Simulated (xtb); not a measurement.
## Geometry relaxation, with input and output: C$_{3}$H$_{8}$GaN (part 1 of 3)

The run: geometry relaxation of C$_{3}$H$_{8}$GaN. Method and program: GFN2-xTB (xtb 6.7.1).

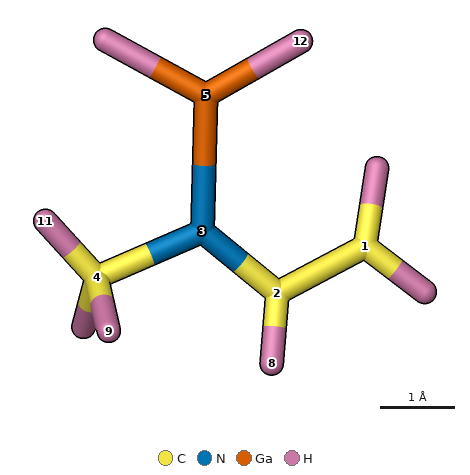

*The starting structure (stick view, seen at a tilt; atoms are numbered from 1 in the order of the input). Sticks mark near contacts.*

Bond lengths as drawn: C–C 1.39 Å, C–H 0.98 to 1.21 Å, C–N 1.35 to 1.58 Å, Ga–H 1.50 to 1.57 Å and Ga–N 1.90 Å.

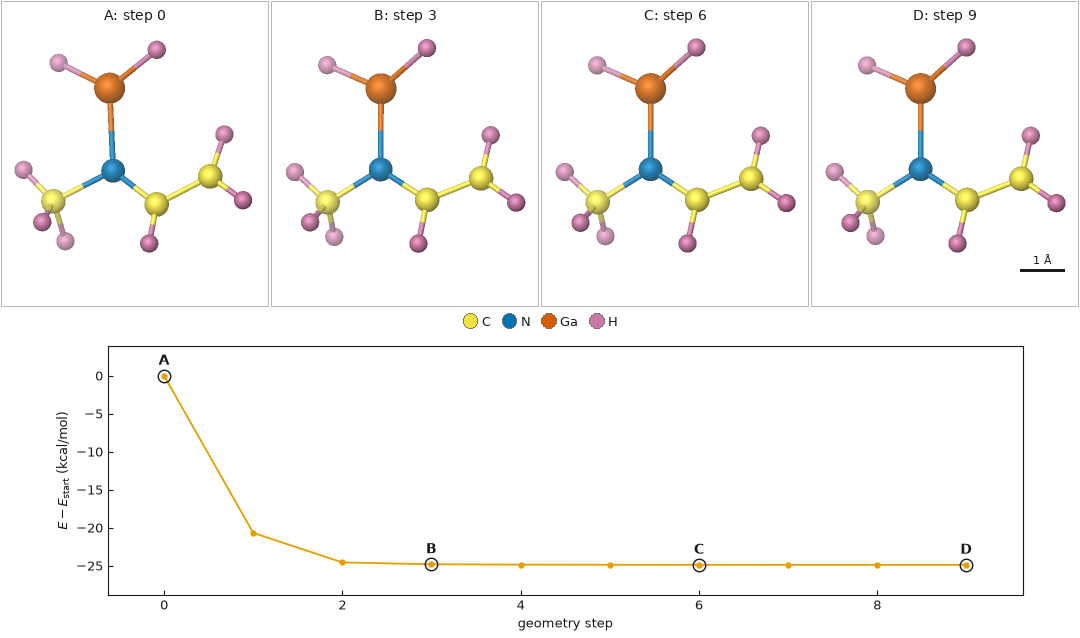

*Frames of the relaxation (ball-and-stick view, seen at a tilt) above the curves, on which the letters mark them (steps are counted from 0).*

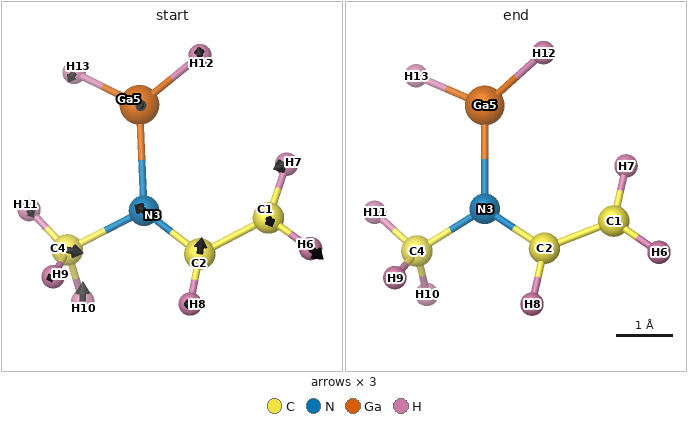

*Before (left) and after (right) the relaxation, at one scale (ball-and-stick view, seen at a tilt). The black arrows give the displacements, magnified 3 times.*

The energy falls by 24.9 kcal/mol in 9 geometry steps. H10 moves most after the best rigid fit: 0.12 Å. By element the largest moves are H 0.12 Å, C 0.11 Å, N 0.08 Å, Ga 0.07 Å. Among the contacts that change: N3–C4 1.579 → 1.455 Å, C4–H10 1.205 → 1.095 Å, C2–H8 0.977 → 1.087 Å, C1–C2 1.389 → 1.331 Å. Among the angles that change: N3–C4–H9 101.4° → 111.7°, H10–C4–H11 117.5° → 108.4°, C1–C2–N3 114.5° → 123.3°. (Atoms are counted from 1 in the order of the input.)

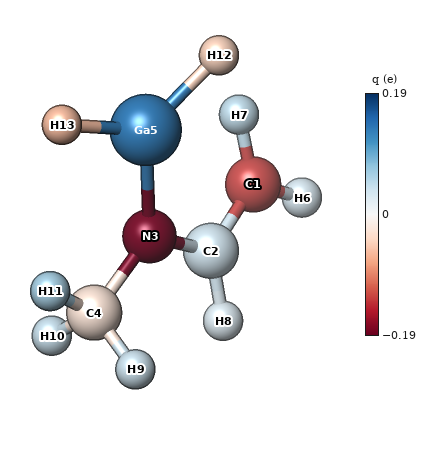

*Mulliken charges, as the colour of each atom (ball-and-stick view, seen at a tilt; atoms are numbered from 1 in the order of the input).*

By element: C −0.13 to +0.04, N −0.18, Ga +0.13 and H −0.06 to +0.06 e.

The input and output of the run follow.

Input (geom.xyz)
```
13

C     -1.125750     1.532430     0.816980
C     -1.169910     0.228960     0.339280
N      0.016380    -0.254560    -0.071730
C      0.105130    -1.792480    -0.418970
Ga     1.611830     0.690300    -0.486950
H     -2.035880     1.947960     1.054520
H     -0.231140     2.129060     1.136870
H     -2.000170    -0.265250     0.191940
H     -0.677720    -1.887420    -1.190150
H     -0.336960    -2.376370     0.538390
H      1.087970    -2.031150    -0.723890
H      1.663990     2.186290    -0.499050
H      2.906160    -0.176810    -0.642860
```

Run as:
```bash
xtb geom.xyz --gfn 2 -o tight -P 1 | tee run.log
```

Log
```
* xtb version 6.7.1
   ID    Z sym.   atoms
    1    6 C      1, 2, 4
    2    7 N      3
    3   31 Ga     5
    4    1 H      6-13

           -------------------------------------------------
          |                Calculation Setup                |
           -------------------------------------------------

          program call               : xtb geom.xyz --gfn 2 -o tight -P 1
          coordinate file            : geom.xyz
          omp threads                :                     1

           -------------------------------------------------
          |                 G F N 2 - x T B                 |
           -------------------------------------------------

      * Hamiltonian:
        H0-scaling (s, p, d)           1.850000    2.230000    2.230000
        zeta-weighting                 0.500000
      * Dispersion:
        s8                             2.700000
        a1                             0.520000
        a2                             5.000000
        s9                             5.000000
      * Repulsion:
        kExp                           1.500000    1.000000
        rExp                           1.000000
      * Coulomb:
        alpha                          2.000000
        third order                    shell-resolved
        anisotropic                    true
        a3                             3.000000
        a5                             4.000000
        cn-shift                       1.200000
        cn-exp                         4.000000
        max-rad                        5.000000

          ...................................................
          :                      SETUP                      :
          :.................................................:
          :  # basis functions                  34          :
          :  # atomic orbitals                  33          :
          :  # shells                           19          :
          :  # electrons                        28          :
          :  max. iterations                   250          :
          :  Hamiltonian                  GFN2-xTB          :
          :  restarted?                      false          :
          :  GBSA solvation                  false          :
          :  PC potential                    false          :
          :  electronic temp.          300.0000000     K    :
          :  accuracy                    1.0000000          :
          :  -> integral cutoff          0.2500000E+02      :
          :  -> integral neglect         0.1000000E-07      :
          :  -> SCF convergence          0.1000000E-05 Eh   :
          :  -> wf. convergence          0.1000000E-03 e    :
          :  Broyden damping             0.4000000          :
          :  net charge                          0          :
          :  unpaired electrons                  0          :
          ...................................................

 iter      E             dE          RMSdq      gap      omega  full diag
   1    -14.6632305 -0.146632E+02  0.146E+01    2.73       0.0  T
   2    -14.7128295 -0.495990E-01  0.868E+00    2.97       1.0  T
   3    -14.6092705  0.103559E+00  0.467E+00    3.27       1.0  T
   4    -14.7303732 -0.121103E+00  0.104E+00    2.87       1.0  T
   5    -14.7372149 -0.684170E-02  0.261E-01    2.99       1.0  T
   6    -14.7374526 -0.237654E-03  0.107E-01    2.97       1.0  T
   7    -14.7374534 -0.835130E-06  0.310E-02    2.97       1.0  T
   8    -14.7374560 -0.258684E-05  0.876E-03    2.97       3.2  T
   9    -14.7374560 -0.194109E-07  0.490E-03    2.97       5.7  T
  10    -14.7374560 -0.245359E-07  0.910E-04    2.97      30.5  T
  11    -14.7374560 -0.188845E-08  0.492E-04    2.97      56.4  T

   *** convergence criteria satisfied after 11 iterations ***

         #    Occupation            Energy/Eh            Energy/eV
      -------------------------------------------------------------
         1        2.0000           -0.6316401             -17.1878
       ...           ...                  ...                  ...
         8        2.0000           -0.4977426             -13.5443
         9        2.0000           -0.4601070             -12.5201
        10        2.0000           -0.4441757             -12.0866
        11        2.0000           -0.4309384             -11.7264
        12        2.0000           -0.4233193             -11.5191
        13        2.0000           -0.4164524             -11.3322
        14        2.0000           -0.3340422              -9.0898 (HOMO)
        15                         -0.2248842              -6.1194 (LUMO)
        16                         -0.1988286              -5.4104
        17                         -0.1647287              -4.4825
        18                         -0.1058659              -2.8808
        19                         -0.0561148              -1.5270
       ...                                ...                  ...
        33                          1.3525352              36.8044
      -------------------------------------------------------------
                  HL-Gap            0.1091580 Eh            2.9703 eV
             Fermi-level           -0.2794632 Eh           -7.6046 eV

 SCC (total)                   0 d,  0 h,  0 min,  0.007 sec
 SCC setup                      ...        0 min,  0.000 sec (  1.620%)
 Dispersion                     ...        0 min,  0.000 sec (  0.928%)
 classical contributions        ...        0 min,  0.000 sec (  0.274%)
 integral evaluation            ...        0 min,  0.001 sec ( 15.421%)
 iterations                     ...        0 min,  0.003 sec ( 47.830%)
 molecular gradient             ...        0 min,  0.002 sec ( 31.789%)
 printout                       ...        0 min,  0.000 sec (  1.974%)

         :::::::::::::::::::::::::::::::::::::::::::::::::::::
         ::                     SUMMARY                     ::
         :::::::::::::::::::::::::::::::::::::::::::::::::::::
         :: total energy             -14.537370947896 Eh    ::
         :: gradient norm              0.227893514001 Eh/a0 ::
         :: HOMO-LUMO gap              2.970341560295 eV    ::
         ::.................................................::
         :: SCC energy               -14.737442000469 Eh    ::
         :: -> isotropic ES            0.022056052008 Eh    ::
         :: -> anisotropic ES          0.005034376313 Eh    ::
         :: -> anisotropic XC          0.009449771462 Eh    ::
         :: -> dispersion             -0.007904854201 Eh    ::
         :: repulsion energy           0.200071052572 Eh    ::
         :: add. restraining           0.000000000000 Eh    ::
         :: total charge               0.000000000000 e     ::
         :::::::::::::::::::::::::::::::::::::::::::::::::::::

      -----------------------------------------------------------
     |                   =====================                   |
     |                        A N C O P T                        |
     |                   =====================                   |
     |               Approximate Normal Coordinate               |
     |                Rational Function Optimizer                |
      -----------------------------------------------------------
      -----------------------------------------------------------
     |                   =====================                   |
     |                        A N C O P T                        |
     |                   =====================                   |
     |               Approximate Normal Coordinate               |
     |                Rational Function Optimizer                |
      -----------------------------------------------------------

          ...................................................
          :                      SETUP                      :
          :.................................................:
          :   optimization level             tight          :
          :   max. optcycles                   200          :
          :   ANC micro-cycles                  20          :
          :   degrees of freedom                33          :
          :.................................................:
          :   RF solver                   davidson          :
          :   write xtbopt.log                true          :
          :   linear?                        false          :
          :   energy convergence         0.1000000E-05 Eh   :
          :   grad. convergence          0.8000000E-03 Eh/α :
          :   maxmium RF displ.          1.0000000          :
          :   Hlow (freq-cutoff)         0.1000000E-01      :
          :   Hmax (freq-cutoff)         5.0000000          :
          :   S6 in model hess.         20.0000000          :
          ...................................................

generating ANC from exact Hessian ...
Using Lindh-Hessian (1995)
 Shifting diagonal of input Hessian by    9.2259564660918357E-003
 Lowest  eigenvalues of input Hessian
    0.000000    0.000000    0.000000    0.000000    0.000000    0.000000
    0.010000    0.011338    0.012919    0.013280    0.015368    0.018285
    0.021835    0.025615    0.026651    0.033896    0.043534    0.056008
 Highest eigenvalues
    0.927320    1.040610    1.210061    1.307474    1.877494    1.946559

........................................................................
.............................. CYCLE    1 ..............................
........................................................................

 iter      E             dE          RMSdq      gap      omega  full diag
   1    -14.7374560 -0.147375E+02  0.673E-05    2.97       0.0  T
   2    -14.7374560 -0.271250E-11  0.400E-05    2.97     693.8  T
   3    -14.7374560  0.409806E-11  0.285E-05    2.97     971.5  T
     SCC iter.                  ...        0 min,  0.001 sec
     gradient                   ...        0 min,  0.002 sec
 * total energy  :   -14.5373709 Eh     change       -0.3174865E-09 Eh
   gradient norm :     0.2278923 Eh/α   predicted     0.0000000E+00 (-100.00%)
   displ. norm   :     0.3080752 α      lambda       -0.4892094E-01
   maximum displ.:     0.1514418 α      in ANC's #16, #24, #19, ...

........................................................................
.............................. CYCLE    2 ..............................
........................................................................
```

Timing: the xtb run behind this (13 atoms in its input) needed 0.11 s of wall time on one thread of Intel Xeon at 2.7 GHz. The host was shared, so the time is rough.
